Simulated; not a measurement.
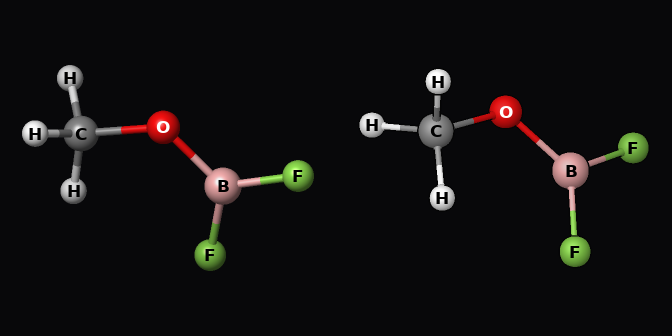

Both panels show the same species.

The geometry was computed by an optimisation with PBE0-D4/def2-TZVP.

Question: What is the molecular formula?

Answer: CH₃BF₂O, 8 atoms: 1 carbon, 3 hydrogen, 1 boron, 2 fluorine and 1 oxygen.

Question: Which point group does it belong to?

Answer: Cs.

Time and hardware: the PBE0-D4/def2-TZVP relaxation behind this (8 atoms in its input) needed 51 s on 4 threads of Intel Xeon at 2.5 GHz. The host was shared, so the time is rough. The program was a development build.
